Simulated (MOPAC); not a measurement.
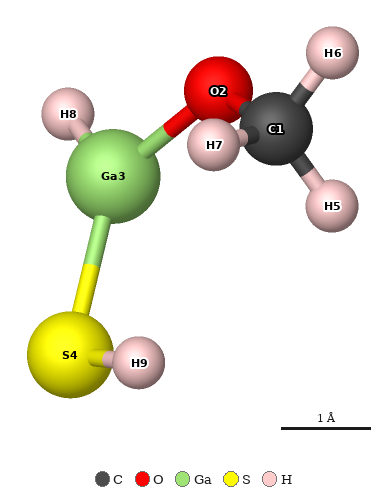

The input geometry (ball-and-stick view, seen at a tilt; atoms are numbered from 1 in the order of the input). Sticks mark near contacts. Bond lengths as drawn: C–H 1.10 Å, C–O 1.42 Å, Ga–H 1.48 Å, Ga–O 1.80 Å, Ga–S 2.22 Å and H–S 1.35 Å.

**Frequency calculation of CH5GaOS (part 1 of 2)**

- system: CH5GaOS, SMILES C[O][GaH][SH]
- method: PM6, closed shell (MOPAC 23.2.5)

The geometry was optimised with PM6.

### Output
```
MOPAC v23.2.5
PM6 CALCULATION RESULTS

 *  PM6        - The PM6 Hamiltonian to be used
 *  FORCE      - FORCE CALCULATION SPECIFIED
 *  THREADS=1  - MULTI-THREADING NOT USED
 *  AUX        - OUTPUT AUXILIARY INFORMATION
 *  THERMO     - THERMODYNAMIC QUANTITIES TO BE CALCULATED
FORCE THERMO(200,600,200) PM6 AUX(PRECISION=6) T=10M THREADS=1
 CH5GaOS, PM6
 C[O][GaH][SH]
   ATOM   CHEMICAL          X               Y               Z
  NUMBER   SYMBOL      (ANGSTROMS)     (ANGSTROMS)     (ANGSTROMS)

     1       C          0.32160500  *   1.33050600  *  -0.04642300  *
     2       O         -0.88392800  *   0.63067500  *  -0.30970400  *
     3      Ga         -1.08797800  *  -1.15435000  *  -0.19510900  *
     4       S          0.68694900  *  -2.34112700  *   0.40966800  *
     5       H          1.11715700  *   1.04730300  *  -0.74534800  *
     6       H          0.04105800  *   2.38363800  *  -0.22332200  *
     7       H          0.64148800  *   1.21289200  *   0.99544300  *
     8       H         -2.45556100  *  -1.59965300  *  -0.52988500  *
     9       H          1.63682300  *  -1.39108800  *   0.58051100  *

          CARTESIAN COORDINATES

    NO.       ATOM           X           Y           Z

     1         C          0.3216      1.3305     -0.0464
     2         O         -0.8839      0.6307     -0.3097
     3        Ga         -1.0880     -1.1543     -0.1951
     4         S          0.6869     -2.3411      0.4097
     5         H          1.1172      1.0473     -0.7453
     6         H          0.0411      2.3836     -0.2233
     7         H          0.6415      1.2129      0.9954
     8         H         -2.4556     -1.5997     -0.5299
     9         H          1.6368     -1.3911      0.5805

           Empirical Formula: C H5 O Ga S  =     9 atoms

      MOLECULAR POINT GROUP   :   Cs

      RHF CALCULATION, NO. OF DOUBLY OCCUPIED LEVELS = 12

          HEAT OF FORMATION =     -58.895590 KCALS/MOLE

          CARTESIAN COORDINATE DERIVATIVES

   NUMBER  ATOM         X            Y            Z

     1       C      0.016590    -0.002086    -0.002709
     2       O     -0.023915     0.005832     0.017095
     3      Ga      0.003059    -0.005559    -0.022179
     4       S      0.025695     0.006587     0.011656
     5       H      0.019037    -0.010553     0.008366
     6       H      0.012479     0.004178    -0.008459
     7       H     -0.019418     0.004586     0.001679
     8       H     -0.014848    -0.000239    -0.004913
     9       H     -0.018679    -0.002747    -0.000535

 DIPOLE           X         Y         Z       TOTAL
 POINT-CHG.    -0.808    -0.123    -0.004     0.817
 HYBRID        -0.397    -0.049     0.001     0.400
 SUM           -1.204    -0.172    -0.003     1.217

          GRADIENT NORM =   0.06594

          MOLECULAR WEIGHT =  134.84

          ROTATIONAL CONSTANTS IN CM(-1)

          A =    0.18074649   B =    0.08419641   C =    0.05809478

           PRINCIPAL MOMENTS OF INERTIA IN UNITS OF 10**(-40)*GRAM-CM**2

          A =      154.8730   B =      332.4697   C =      481.8462

          ORIENTATION OF MOLECULE IN FORCE CALCULATION

    NO.       ATOM         X         Y         Z

     1          C      -1.7947   -1.6106   -0.0013
     2          O      -0.3761   -1.6106   -0.0013
     3         Ga       0.6566   -0.1359   -0.0013
     4          S      -0.3785    1.8270    0.0039
     5          H      -2.2014   -1.1474   -0.9077
     6          H      -2.0430   -2.6864   -0.0008
     7          H      -2.2019   -1.1463    0.9045
     8          H       2.1006   -0.4450   -0.0040
     9          H      -1.6861    1.4746    0.0053

    FIRST DERIVATIVES WILL BE USED IN THE CALCULATION OF SECOND DERIVATIVES

          ESTIMATED TIME TO COMPLETE CALCULATION =        0.42 SECONDS

    FOR POINT-GROUP Cs   THERE ARE   2 UNIQUE SYMMETRY FUNCTIONS.

 STEP:   1 TIME =     0.01 SECS, INTEGRAL =      0.01 TIME LEFT:    599.98
 STEP:   2 TIME =     0.01 SECS, INTEGRAL =      0.02 TIME LEFT:    599.98
 STEP:   3 TIME =     0.01 SECS, INTEGRAL =      0.02 TIME LEFT:    599.97
 STEP:   4 TIME =     0.01 SECS, INTEGRAL =      0.03 TIME LEFT:    599.96
 STEP:   5 TIME =     0.01 SECS, INTEGRAL =      0.04 TIME LEFT:    599.95
 STEP:   6 TIME =     0.01 SECS, INTEGRAL =      0.05 TIME LEFT:    599.95
 STEP:   7 TIME =     0.01 SECS, INTEGRAL =      0.05 TIME LEFT:    599.94
 STEP:   8 TIME =     0.01 SECS, INTEGRAL =      0.06 TIME LEFT:    599.93
 STEP:   9 TIME =     0.01 SECS, INTEGRAL =      0.07 TIME LEFT:    599.92
 STEP:  10 TIME =     0.01 SECS, INTEGRAL =      0.08 TIME LEFT:    599.91
 STEP:  11 TIME =     0.01 SECS, INTEGRAL =      0.09 TIME LEFT:    599.91
 STEP:  12 TIME =     0.02 SECS, INTEGRAL =      0.10 TIME LEFT:    599.89
 STEP:  13 TIME =     0.01 SECS, INTEGRAL =      0.11 TIME LEFT:    599.88
 STEP:  14 TIME =     0.01 SECS, INTEGRAL =      0.12 TIME LEFT:    599.88
 STEP:  15 TIME =     0.00 SECS, INTEGRAL =      0.12 TIME LEFT:    599.88
 STEP:  16 TIME =     0.01 SECS, INTEGRAL =      0.12 TIME LEFT:    599.87
 STEP:  17 TIME =     0.01 SECS, INTEGRAL =      0.13 TIME LEFT:    599.86
 STEP:  18 TIME =     0.01 SECS, INTEGRAL =      0.14 TIME LEFT:    599.85
 STEP:  19                       INTEGRAL =      0.14 TIME LEFT:    599.85
 STEP:  20                       INTEGRAL =      0.14 TIME LEFT:    599.85
 STEP:  21                       INTEGRAL =      0.14 TIME LEFT:    599.85
 STEP:  22 TIME =     0.01 SECS, INTEGRAL =      0.15 TIME LEFT:    599.84
 STEP:  23 TIME =     0.01 SECS, INTEGRAL =      0.16 TIME LEFT:    599.84
 STEP:  24 TIME =     0.01 SECS, INTEGRAL =      0.16 TIME LEFT:    599.83
 STEP:  25 TIME =     0.01 SECS, INTEGRAL =      0.17 TIME LEFT:    599.82
 STEP:  26 TIME =     0.01 SECS, INTEGRAL =      0.18 TIME LEFT:    599.81
 STEP:  27 TIME =     0.01 SECS, INTEGRAL =      0.19 TIME LEFT:    599.80

(To convert to Hartree/Bohr^2, multiply by (10^(-21) x N x a0^2)/(4.184 x 627.51) =  0.0642)

           FORCE MATRIX IN MILLIDYNES/ANGSTROM

                  C  1       O  2      Ga  3       S  4       H  5       H  6
 ------------------------------------------------------------------------------
     C    1  10.999984
     O    2   4.215438   8.401495
    Ga    3   0.567521   3.725250   7.951776
     S    4   0.065628   0.270741   2.700315   5.423484
     H    5   3.400677   0.720527   0.091538   0.008359   4.159359
     H    6   3.371865   0.788969   0.073337   0.005253   0.431852   4.179618
     H    7   3.399980   0.719522   0.091723   0.008385   0.431208   0.431650
     H    8   0.080436   0.185155   3.278131   0.108069   0.008597   0.020094
     H    9   0.014796   0.026360   0.291023   4.071079   0.008407   0.001362

                  H  7       H  8       H  9
 ------------------------------------------
     H    7   4.159359
     H    8   0.008573   3.382062
     H    9   0.008435   0.038930   4.131647

          HEAT OF FORMATION =     -58.895590 KCALS/MOLE

          ZERO POINT ENERGY      34.625 KCAL/MOL

           NORMAL COORDINATE ANALYSIS (Total motion = 1 Angstrom)

   Root No.       1         2         3         4         5         6         7         8

                 1 A"      1 A'      2 A"      3 A"      2 A'      3 A'      4 A"      4 A'

                 106.6     107.5     161.0     224.5     290.4     472.1     481.4     600.9

           1   -0.0000   -0.0215   -0.0001   -0.0000   -0.0641   -0.0370    0.0000   -0.0361
           2    0.0001    0.1324    0.0001    0.0000   -0.0905   -0.0223   -0.0000   -0.0112
           3   -0.0226    0.0003   -0.0620   -0.0014   -0.0001    0.0000    0.0113    0.0000
           4    0.0000   -0.0197    0.0002   -0.0001   -0.0742   -0.0262    0.0000   -0.0203
           5   -0.0000    0.0323   -0.0002    0.0001    0.0907   -0.0559   -0.0000   -0.0041
           6    0.0298    0.0000    0.1230   -0.0426    0.0002   -0.0001    0.0027    0.0000
           7    0.0000    0.0410   -0.0000    0.0000    0.0315    0.0821   -0.0000    0.0084
           8    0.0000   -0.0062    0.0000   -0.0000    0.0098   -0.1101    0.0000   -0.0039
           9   -0.0093   -0.0001   -0.0192    0.0155   -0.0000   -0.0003   -0.0190   -0.0000
          10   -0.0000   -0.0687    0.0000   -0.0000   -0.0030   -0.1474    0.0000    0.0048
          11   -0.0001   -0.0620   -0.0000    0.0001   -0.0136    0.2735   -0.0000   -0.0083
          12    0.0171   -0.0001    0.0092   -0.0312    0.0000    0.0007    0.0060   -0.0000
          13    0.0603    0.0091    0.0924   -0.0128   -0.1195   -0.0165   -0.0197   -0.0426
          14   -0.2537    0.1583    0.1160   -0.0425   -0.1374   -0.0028   -0.0003   -0.0194
          15   -0.1814   -0.0006   -0.0430   -0.0188    0.0016    0.0015    0.0212    0.0006
          16    0.0003   -0.0972   -0.0003    0.0001    0.0858   -0.0642    0.0000    0.0022
          17   -0.0004    0.1499    0.0004   -0.0001   -0.1266   -0.0148   -0.0000   -0.0210
          18    0.2675   -0.0000   -0.2312    0.0566   -0.0004    0.0001    0.0194   -0.0000
          19   -0.0607    0.0093   -0.0925    0.0128   -0.1195   -0.0165    0.0198   -0.0426
          20    0.2545    0.1575   -0.1158    0.0426   -0.1374   -0.0028    0.0002   -0.0194
          21   -0.1804    0.0018   -0.0432   -0.0187   -0.0018   -0.0013    0.0211   -0.0005
          22    0.0000    0.0405   -0.0001   -0.0001   -0.0009    0.0826    0.0010    0.1414
          23    0.0000   -0.0012    0.0001    0.0001   -0.1300   -0.0956   -0.0014    0.6338
          24   -0.0129   -0.0001   -0.0521   -0.0806   -0.0003   -0.0003    0.7531    0.0010
          25   -0.0000   -0.0449    0.0002    0.0009    0.0127   -0.1173    0.0002   -0.0360
          26   -0.0001   -0.1521   -0.0003   -0.0012   -0.0767    0.1877   -0.0002    0.1545
          27    0.0054   -0.0002    0.1945    0.6756   -0.0001    0.0005    0.1306    0.0003

   Root No.       9        10        11        12        13        14        15        16

                 5 A'      6 A'      5 A"      7 A'      8 A'      9 A'      6 A"     10 A'

                 643.1     764.2    1090.9    1106.2    1165.1    1246.4    1254.2    1351.2

           1    0.1084   -0.0051   -0.0001   -0.0123   -0.3090    0.0110   -0.0000   -0.0436
           2    0.0344   -0.0050    0.0001    0.0711   -0.0232   -0.0360    0.0001   -0.0046
           3   -0.0001    0.0000   -0.0748    0.0001    0.0002   -0.0001   -0.0322    0.0001
           4    0.0447   -0.0026    0.0000    0.0053    0.2818   -0.0052   -0.0000   -0.0225
           5    0.1905   -0.0100   -0.0001   -0.0375    0.0621   -0.0074    0.0000   -0.0067
           6    0.0003   -0.0000    0.0286   -0.0001   -0.0003   -0.0000   -0.0050    0.0000
           7   -0.0309    0.0099    0.0000    0.0007   -0.0079   -0.0000   -0.0000    0.0002
           8   -0.0519    0.0077    0.0000    0.0016   -0.0106    0.0005   -0.0000    0.0011
           9   -0.0001   -0.0000    0.0009    0.0000    0.0000    0.0000   -0.0002   -0.0000
          10   -0.0054   -0.0107   -0.0000   -0.0004    0.0002   -0.0000    0.0000    0.0000
          11   -0.0009   -0.0259   -0.0000    0.0001   -0.0018   -0.0000    0.0000   -0.0001
          12    0.0000   -0.0000    0.0000   -0.0000   -0.0000   -0.0000    0.0000   -0.0000
          13    0.0362    0.0058   -0.3366   -0.1761   -0.0923   -0.1169    0.1528    0.2851
          14   -0.0246    0.0098   -0.0013   -0.1416    0.0852    0.2875    0.2311    0.0867
          15   -0.0030    0.0027    0.1080   -0.0175    0.0014    0.2102    0.0399   -0.0972
          16    0.2820   -0.0309    0.0002    0.3874   -0.0587    0.1862    0.0005    0.2883
          17   -0.0150    0.0034   -0.0003   -0.0594   -0.0176   -0.0590   -0.0007   -0.0851
          18   -0.0004    0.0001    0.1711   -0.0006   -0.0001   -0.0003    0.3997   -0.0005
          19    0.0362    0.0058    0.3369   -0.1761   -0.0924   -0.1174   -0.1527    0.2854
          20   -0.0247    0.0098    0.0009   -0.1416    0.0852    0.2883   -0.2312    0.0863
          21    0.0028   -0.0027    0.1071    0.0174   -0.0012   -0.2088    0.0395    0.0968
          22   -0.0029   -0.0324   -0.0000   -0.0039   -0.0162   -0.0004   -0.0000   -0.0006
          23    0.0923   -0.1865    0.0000   -0.0318   -0.0654   -0.0031   -0.0000   -0.0018
          24    0.0002   -0.0003   -0.0152   -0.0000    0.0001   -0.0000    0.0016   -0.0000
          25   -0.0445   -0.1874   -0.0000   -0.0031    0.0042    0.0020    0.0000    0.0005
          26    0.1559    0.6723   -0.0000    0.0103   -0.0052   -0.0043    0.0000   -0.0020
          27    0.0004    0.0015    0.0024   -0.0000   -0.0002   -0.0000   -0.0016   -0.0000

   Root No.      17        18        19        20        21

                11 A'     12 A'      7 A"     13 A'     14 A'

                2399.5    2665.5    2667.0    2673.7    2749.2

           1    0.0001    0.0069   -0.0001   -0.0002   -0.0199
           2   -0.0007   -0.0462    0.0001    0.0028   -0.0062
           3    0.0000   -0.0001   -0.0561   -0.0000    0.0000
           4   -0.0008   -0.0007   -0.0000   -0.0003   -0.0046
           5    0.0010   -0.0021    0.0000    0.0001   -0.0005
           6    0.0000   -0.0000   -0.0019   -0.0000   -0.0000
           7   -0.0135    0.0001   -0.0000   -0.0001   -0.0000
           8    0.0028    0.0001   -0.0000    0.0002   -0.0001
           9    0.0000    0.0000    0.0000    0.0000   -0.0000
          10   -0.0003   -0.0006    0.0000   -0.0273   -0.0000
          11   -0.0001   -0.0001    0.0000   -0.0074    0.0000
          12    0.0000   -0.0000   -0.0000    0.0000    0.0000
          13    0.0009   -0.0975    0.1828    0.0058    0.1124
          14    0.0004    0.0859   -0.2045   -0.0059   -0.1326
          15   -0.0004   -0.2167    0.3636    0.0118    0.2528
          16   -0.0017    0.1175   -0.0000   -0.0071    0.0879
          17    0.0011    0.4073    0.0001   -0.0237    0.3489
          18    0.0000    0.0006   -0.0303   -0.0000    0.0005
          19    0.0009   -0.0970   -0.1819    0.0058    0.1118
          20    0.0003    0.0851    0.2032   -0.0058   -0.1317
          21    0.0004    0.2172    0.3648   -0.0119   -0.2535
          22    0.9560   -0.0007   -0.0000   -0.0027   -0.0001
          23   -0.2003    0.0001   -0.0000   -0.0000    0.0007
          24   -0.0016    0.0000   -0.0002    0.0000   -0.0000
          25    0.0019    0.0199    0.0000    0.8842    0.0003
          26    0.0022    0.0052   -0.0000    0.2234   -0.0002
          27    0.0000   -0.0000    0.0006   -0.0007    0.0000

           MASS-WEIGHTED COORDINATE ANALYSIS (NORMAL COORDINATES)

   Root No.       1         2         3         4         5         6         7         8

                 1 A"      1 A'      2 A"      3 A"      2 A'      3 A'      4 A"      4 A'

                 106.6     107.5     161.0     224.5     290.4     472.1     481.4     600.9

           1   -0.0003   -0.0864   -0.0004   -0.0000   -0.2962   -0.0601    0.0001   -0.1791
           2    0.0008    0.5322    0.0006    0.0000   -0.4179   -0.0361   -0.0001   -0.0555
           3   -0.1402    0.0013   -0.3171   -0.0065   -0.0004    0.0000    0.0498    0.0001
           4    0.0002   -0.0912    0.0009   -0.0003   -0.3955   -0.0490    0.0000   -0.1165
           5   -0.0002    0.1500   -0.0013    0.0004    0.4837   -0.1047   -0.0000   -0.0233
           6    0.2135    0.0002    0.7258   -0.2294    0.0013   -0.0001    0.0135    0.0001
           7    0.0002    0.3972   -0.0003    0.0002    0.3502    0.3208   -0.0003    0.1001
           8    0.0002   -0.0603    0.0004   -0.0003    0.1091   -0.4304    0.0004   -0.0463
           9   -0.1394   -0.0005   -0.2369    0.1743   -0.0003   -0.0013   -0.2016   -0.0002
          10   -0.0003   -0.4513    0.0001   -0.0003   -0.0223   -0.3908    0.0001    0.0385
          11   -0.0007   -0.4073   -0.0001    0.0004   -0.1024    0.7249   -0.0001   -0.0669
          12    0.1730   -0.0004    0.0767   -0.2382    0.0001    0.0019    0.0434   -0.0002
          13    0.1084    0.0106    0.1368   -0.0173   -0.1599   -0.0078   -0.0252   -0.0612
          14   -0.4563    0.1844    0.1717   -0.0575   -0.1839   -0.0013   -0.0003   -0.0279
          15   -0.3263   -0.0007   -0.0637   -0.0254    0.0022    0.0007    0.0270    0.0008
          16    0.0005   -0.1133   -0.0004    0.0001    0.1148   -0.0302    0.0000    0.0031
          17   -0.0007    0.1746    0.0006   -0.0001   -0.1694   -0.0069   -0.0000   -0.0302
          18    0.4811   -0.0000   -0.3425    0.0765   -0.0005    0.0000    0.0247   -0.0001
          19   -0.1092    0.0108   -0.1369    0.0173   -0.1599   -0.0077    0.0253   -0.0612
          20    0.4579    0.1834   -0.1715    0.0576   -0.1839   -0.0013    0.0002   -0.0279
          21   -0.3244    0.0021   -0.0640   -0.0252   -0.0024   -0.0006    0.0270   -0.0008
          22    0.0000    0.0471   -0.0001   -0.0001   -0.0011    0.0388    0.0012    0.2032
          23    0.0000   -0.0014    0.0001    0.0002   -0.1740   -0.0449   -0.0017    0.9107
          24   -0.0231   -0.0001   -0.0772   -0.1089   -0.0004   -0.0002    0.9611    0.0014
          25   -0.0000   -0.0523    0.0004    0.0012    0.0170   -0.0551    0.0002   -0.0517
          26   -0.0002   -0.1771   -0.0005   -0.0017   -0.1026    0.0882   -0.0003    0.2220
          27    0.0098   -0.0003    0.2881    0.9132   -0.0002    0.0003    0.1666    0.0005

   Root No.       9        10        11        12        13        14        15        16

                 5 A'      6 A'      5 A"      7 A'      8 A'      9 A'      6 A"     10 A'

                 643.1     764.2    1090.9    1106.2    1165.1    1246.4    1254.2    1351.2
```

The MOPAC run behind this (9 atoms in its input) took 0.22 s (wall time) on one thread of Arm Neoverse N1. Command: `mopac input.mop`. The host was shared with other jobs, which can slow a run.
